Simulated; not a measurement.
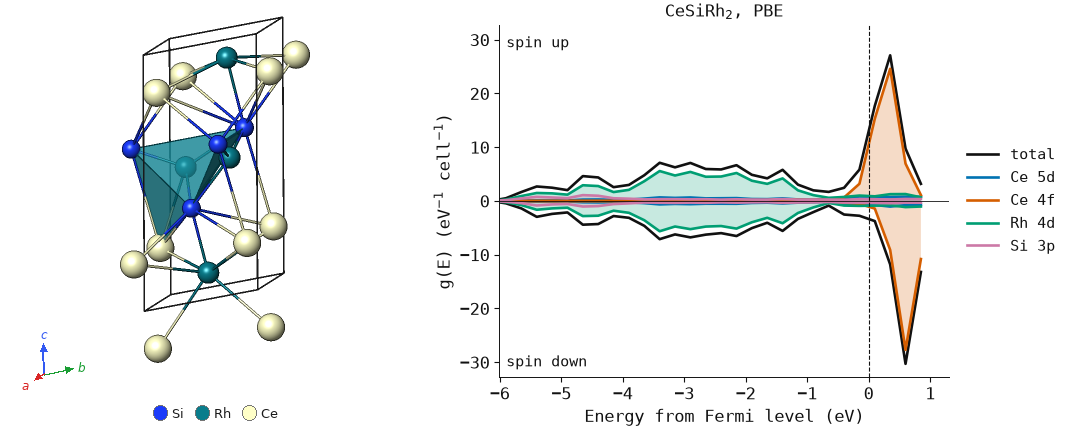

Density of states, beside the structure. Energies are counted from the Fermi level. The partial curves are projected on Löwdin-orthogonalised atomic shells. Spin-down states are drawn negative.

Structure: CeSiRh$_{2}$, space group P1 (No. 1), 8 atoms in the cell, a distorted cell; a = 4.14 Å, b = 9.05 Å, c = 4.13 Å, α = 89.15°, β = 91.15°, γ = 75.98°.

Computed with an electronic-structure code: DFT with PBE, PAW plane waves, spin-polarised, 5×2×4 k mesh, 420 eV cutoff.

Question: Metal or insulator, and how many states lie at the Fermi level?

Answer: It is a metal. The density of states at the Fermi level isn't well fixed here: it changes fast, and within 0.3 eV it runs from 6.4 to 35 per eV and cell.

Question: Where is the centre of the Ce 4f band?

Answer: Over the range shown, the centre of the Ce 4f weight lies 0.3 eV above the Fermi level, and about 10 % of the shell is filled. The centres of the two spins are 0.3 eV apart (the exchange splitting).

The run may have settled in a state above the lowest, so this need not be the ground state. The cell is at 8 GPa in this functional.

Cost: the run behind this (8 atoms in its input) took 2.6 min on one thread (processor not recorded). Launch command: `dft run input.yaml --threads 1 --pin off --max-ram 2560MiB --backend cpu --events-out ev --progress --plain --runs-dir out`. The program was a development build.
